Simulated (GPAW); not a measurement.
# Property calculation of SiN$_{2}$H$_{4}$

SiN$_{2}$H$_{4}$ (Si(NH2)2), SMILES N[Si]N, computed with PBE/real-space grid, RKS, scalar-relativistic datasets (GPAW 26.7.0).

The geometry comes from this level: GFN2-xTB.

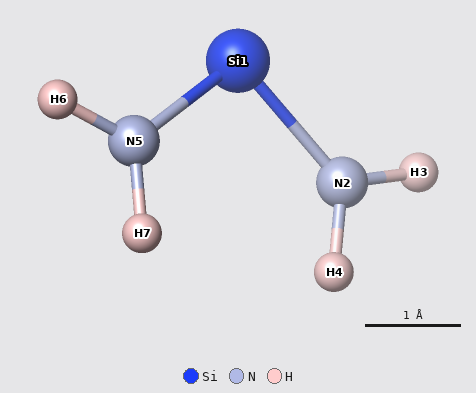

*The structure (ball-and-stick view, seen at a tilt; atoms are numbered from 1 in the order of the input).*

## Input file (run.py)
```python
import numpy as np
from ase.io.zmatrix import parse_zmatrix
from ase.units import Debye
from gpaw import GPAW

# Atomic positions
zmat = """
Si
N 1 r2
H 2 r3 1 a3
H 2 r4 3 a4 1 d4
N 1 r5 2 a5 3 d5
H 5 r6 1 a6 2 d6
H 5 r7 6 a7 1 d7
"""
values = dict(r2=1.717341, r3=1.004338, a3=122.84033, r4=1.011598, a4=112.14543, d4=178.81694, r5=1.717235, a5=98.7365, d5=179.17933, r6=1.004701, a6=122.86504, d6=179.10191, r7=1.011827, a7=112.02933, d7=178.82084)
system = parse_zmatrix(zmat, defs=values)
system.center(vacuum=4.5)

# Calculator
calc = GPAW(mode='fd', h=0.2, xc='PBE', maxiter=100, txt='-')
system.calc = calc

energy = system.get_potential_energy()
print(f'Energy: {energy:.5f} eV')
forces = system.get_forces()
print('Forces (eV/Ang)')
for symbol, f in zip(system.symbols, forces):
    print(f'{symbol:2} {f[0]:9.4f} {f[1]:9.4f} {f[2]:9.4f}')
dipole = system.get_dipole_moment() / Debye
print(f'Dipole: {np.linalg.norm(dipole):.3f} D')
homo, lumo = calc.get_homo_lumo()
print(f'HOMO = {homo:.3f} eV')
print(f'LUMO = {lumo:.3f} eV')
print(f'Gap: {lumo - homo:.3f} eV')
```

Run on 1 thread of Arm Neoverse V2, 24 GiB of memory available, shared host.

Launch command:
```bash
python3 -u run.py | tee run.out
```

## Log
```
__  _  _
 | _ |_)|_||  |
 |__||  | ||/\| - 26.7.0

units:  Angstrom and eV
cores:  1
OpenMP: False

Versions:
  Python: 3.12.14
  ASE:    3.29.0
  Numpy:  2.5.5
  Scipy:  1.18.1
  Libxc:  7.0.0

        _gpaw.cpython-312-aarch64-linux-gnu.so

Input parameters:
  mode=FD(),
  h=0.2,
  maxiter=100,
  xc=XC(name='PBE')

Diagonalizing LCAO Hamiltonian
Converting LCAO to fd mode
         .------------------------------.
        /|                              |
       / |                              |
      /  |                              |
     /   |                              |
    /    |                              |
   /     |                              |
  /      |                              |
 *       |                H             |
 |       |          Si  N               |
 |       |     H  N      H              |
 |       .---------H--------------------.
 |      /                              /
 |     /                              /
 |    /                              /
 |   /                              /
 |  /                              /
 | /                              /
 |/                              /
 *------------------------------*

Atoms  # Å, Bohr magnetons
|   | symbol |        x |        y |        z |    initial magnetic moments |
|---|--------|----------|----------|----------|-----------------------------|
| 0 |     Si | 5.677650 | 6.897870 | 4.528020 | ( 0.0000,  0.0000,  0.0000) |
| 1 |      N | 7.394991 | 6.897870 | 4.528020 | ( 0.0000,  0.0000,  0.0000) |
| 2 |      H | 7.939643 | 7.741700 | 4.528020 | ( 0.0000,  0.0000,  0.0000) |
| 3 |      H | 7.975258 | 6.069470 | 4.508675 | ( 0.0000,  0.0000,  0.0000) |
| 4 |      N | 5.416818 | 5.200734 | 4.503710 | ( 0.0000,  0.0000,  0.0000) |
| 5 |      H | 4.500000 | 4.789864 | 4.511053 | ( 0.0000,  0.0000,  0.0000) |
| 6 |      H | 6.146717 | 4.500000 | 4.500000 | ( 0.0000,  0.0000,  0.0000) |

Unit cell  # Å
| periodic |         x |         y |        z |   lengths |    angles |
|----------|-----------|-----------|----------|-----------|-----------|
|       no | 12.475258 |  0.000000 | 0.000000 | 12.475258 | 90.000000 |
|       no |  0.000000 | 12.241700 | 0.000000 | 12.241700 | 90.000000 |
|       no |  0.000000 |  0.000000 | 9.028020 |  9.028020 | 90.000000 |

Number of symmetries: 1
Symmetry operations  # r_c * U_cc + t_c -> r_c
|   | kind |            matrix            |
|---|------|------------------------------|
| 0 |  E   |  1, 0, 0,  0, 1, 0,  0, 0, 1 |

BZ-sampling:
  Number of BZ points: 1
  Number of IBZ points: 1

  Monkhorst-Pack size: [1, 1, 1]
  Monkhorst-Pack shift: [0, 0, 0]

K-points  # in reciprocal-cell coordinates
|   |                                coordinates |     weight |
|---|--------------------------------------------|------------|
| 0 | (  0.00000000,   0.00000000,   0.00000000) | 1.00000000 |

Uniform wave function grid shape: (np.int64(63), np.int64(59), np.int64(43))
Spin-components: 1 (collinear spins)
Bands:           15
Projectors:      27
Spin-degeneracy: 2
Datatype:        float64

  Storage: CPU
  Wave functions: 19_179_720 bytes (19_179_720 per core)

Parallelization:
  kpt:    1
  domain: 1
  band:   1

Density:
  Valence electrons: 18.0
  Components: 1
  Grid points: [64 60 44]
  Charge: 0.0  # |e|

Potential:
  Grid points: [64 60 44]

species:
  Si:
    name:    Silicon
    Z:       14.0
    valence: 4
    core:    10
    charge:  0.0  # [|e|]
    file:    Si.PBE.gz
    compensation charges:
      type: gauss
      rc: 0.33  # [Å]
      lmax: 2
    cutoffs:
      filter: 1.86  # [Å]
      core: 2.06  # [Å]
    projectors
    | kind |    occ | energy [eV] | rcut [Å] |
    |------|--------|-------------|----------|
    |   3s |  2.000 |     -10.812 |    1.058 |
    |   3p |  2.000 |      -4.081 |    1.058 |
    |    s |        |      16.399 |    1.058 |
    |    p |        |      23.130 |    1.058 |
    |    d |        |       0.000 |    1.058 |

    Using partial waves for Si as LCAO basis

  N:
    name:    Nitrogen
    Z:       7.0
    valence: 5
    core:    2
    charge:  0.0  # [|e|]
    file:    N.PBE.gz
    compensation charges:
      type: gauss
      rc: 0.18  # [Å]
      lmax: 2
    cutoffs:
      filter: 1.11  # [Å]
      core: 0.96  # [Å]
    projectors
    | kind |    occ | energy [eV] | rcut [Å] |
    |------|--------|-------------|----------|
    |   2s |  2.000 |     -18.583 |    0.603 |
    |   2p |  3.000 |      -7.089 |    0.529 |
    |    s |        |       8.629 |    0.603 |
    |    p |        |      20.123 |    0.529 |
    |    d |        |       0.000 |    0.577 |

    Using partial waves for N as LCAO basis

  H:
    name:    Hydrogen
    Z:       1.0
    valence: 1
    core:    0
    charge:  0.0  # [|e|]
    file:    H.PBE.gz
    compensation charges:
      type: gauss
      rc: 0.15  # [Å]
      lmax: 2
    cutoffs:
      filter: 0.85  # [Å]
      core: 0.53  # [Å]
    projectors
    | kind |    occ | energy [eV] | rcut [Å] |
    |------|--------|-------------|----------|
    |   1s |  1.000 |      -6.494 |    0.476 |
    |    s |        |      20.717 |    0.476 |
    |    p |        |       0.000 |    0.476 |

    Using partial waves for H as LCAO basis

Reference energy: -10899.747908  # eV

eigensolver:
  PPCG
  Converge bands: occupied
  niter=2

density mixing:
  MSR1-Mixer
  Pratt-step length: 0.05
  Maximum mixing coefficient: 0.75
  Old densities: 10
  SVD Regularization: 0.005
  Good broyden scale: 1.0
  Trust region scale: 1.0
  Backstep threshold: 4.0
  History deletion threshold: 6.0
  Fourier metric: weight=20.0, sigma=0.015

occupation numbers:
  # Zero width

FastPoissonSolver using
    Stencil: 6*3+1=19 point O(h^6) finite-difference Laplacian
    FFT axes: []
    FST axes: [np.int64(2), np.int64(1), np.int64(0)]

xc functional:
  name: PBE with 2 nearest neighbor stencil
interpolation: tri-quintic # 5. degree polynomial

Initialization done in: 0.992 s

convergence criteria:
- Maximum [total energy] change in last 3 cyles: 0.0005 eV / valence electron
- Maximum integral of absolute [dens]ity change: 0.0001 electrons / valence electron
- Maximum integral of absolute [eigenst]ate change: 4e-08 eV^2 / valence electron
maximum number of iterations: 100

SCF iterations
|iter     |     time |      energy | eigst |  dens |
|---------|----------|-------------|-------|-------|
|iter:   1| 00:00:02 |  -42.492664 | +1.14 |       |
|iter:   2| 00:00:02 |  -41.199098 | +0.08 | -0.55 |
|iter:   3| 00:00:03 |  -37.033632 | +0.60 | -0.60 |
|iter:   4| 00:00:04 |  -37.007927 | -0.18 | -1.19 |
|iter:   5| 00:00:05 |  -36.994672 | -1.15 | -1.47 |
|iter:   6| 00:00:05 |  -36.995085 | -2.06 | -2.46 |
|iter:   7| 00:00:06 |  -36.995240c| -2.87 | -2.68 |
|iter:   8| 00:00:07 |  -36.995258c| -3.56 | -3.44 |
|iter:   9| 00:00:08 |  -36.995263c| -4.28 | -3.73 |
|iter:  10| 00:00:08 |  -36.995264c| -4.91 | -4.20c|
|iter:  11| 00:00:09 |  -36.995264c| -5.62 | -4.48c|
|iter:  12| 00:00:10 |  -36.995264c| -6.22 | -4.95c|
|iter:  13| 00:00:11 |  -36.995264c| -6.97 | -5.30c|
|iter:  14| 00:00:11 |  -36.995264c| -7.55c| -5.61c|

Converged in 14 steps
SCF loop duration: 9.964 s (0.712 s/step)
Energy contributions relative to reference atoms: (reference = -10899.747908)

Energy contributions:
  Kinetic:          41.813443
  Coulomb:         -45.624540
  Zero:              1.128297
  External:          0.000000
  Xc:              -34.312465
  Entropy:           0.000000
  Spinorbit:         0.000000
  ----------------------------
  Free energy:     -36.995264
  Extrapolated:    -36.995264

dipole moment: (0.304824, -0.354912, -0.005133)  # |e|*Ang

Fermi level: -3.357
Eigenvalues  # (at kpt = [0.000, 0.000, 0.000])
| band index |      eig [eV] | occ [0-2] |
|------------|---------------|-----------|
|          0 |       -21.407 |     2.000 |
|          1 |       -20.692 |     2.000 |
|          2 |       -12.847 |     2.000 |
|          3 |       -12.499 |     2.000 |
|          4 |       -11.863 |     2.000 |
|          5 |        -9.907 |     2.000 |
|          6 |        -7.347 |     2.000 |
|          7 |        -6.067 |     2.000 |
|          8 |        -5.417 |     2.000 |
|          9 |        -1.298 |     0.000 |
|         10 |        -0.603 |     0.000 |
|         11 |        -0.424 |     0.000 |
|         12 |         0.445 |     0.000 |
|         13 |         1.054 |     0.000 |
|         14 |         1.118 |     0.000 |

Gap: 4.120 eV
Transition (v -> c):
  (s=0, k=0, n=8, [0.00, 0.00, 0.00]) -> (s=0, k=0, n=9, [0.00, 0.00, 0.00])
No difference between direct/indirect transitions
vacuum-level: 0.000  # V
Energy: -36.99526 eV

Forces  # eV/Ang
|        x |        y |        z |
|----------|----------|----------|
| -0.47977 |  0.54973 |  0.01324 |  # Si   0
|  0.19625 |  0.00499 | -0.12871 |  # N    1
|  0.19256 |  0.36313 |  0.01376 |  # H    2
|  0.25794 | -0.19589 | -0.00503 |  # H    3
|  0.32020 | -0.14312 |  0.06041 |  # N    4
| -0.38634 | -0.12864 | -0.00658 |  # H    5
|  0.13324 | -0.27860 | -0.01565 |  # H    6

Force computation time: 0.037  # s
Forces (eV/Ang)
Si   -0.4798    0.5497    0.0132
N     0.1963    0.0050   -0.1287
H     0.1926    0.3631    0.0138
H     0.2579   -0.1959   -0.0050
N     0.3202   -0.1431    0.0604
H    -0.3863   -0.1286   -0.0066
H     0.1332   -0.2786   -0.0157
Dipole: 2.247 D
HOMO = -5.417 eV
LUMO = -1.298 eV
Gap: 4.120 eV
```

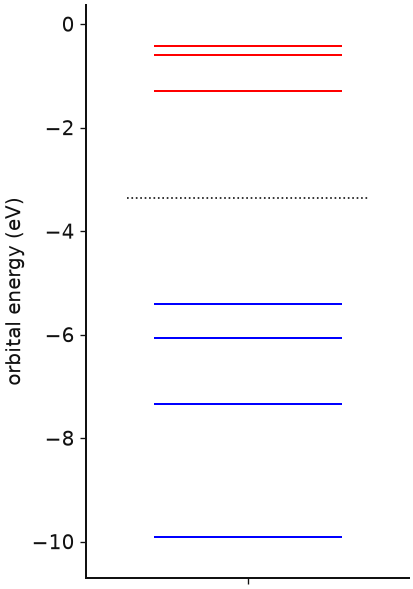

*Orbital energies near the frontier; the dotted line parts filled from empty levels, and levels within 0.02 eV of each other stand side by side.*

Highest filled −5.42 eV, lowest empty −1.30 eV, 4.12 eV apart.

## Results in brief

- outcome: converged
- energy relative to the program's reference atoms: −36.9953 eV
- largest force: 0.730 eV/Å
- HOMO: −5.42 eV
- LUMO: −1.30 eV
- dipole moment: 2.25 D
- wall time: 11 s
- peak memory: 0.48 GiB
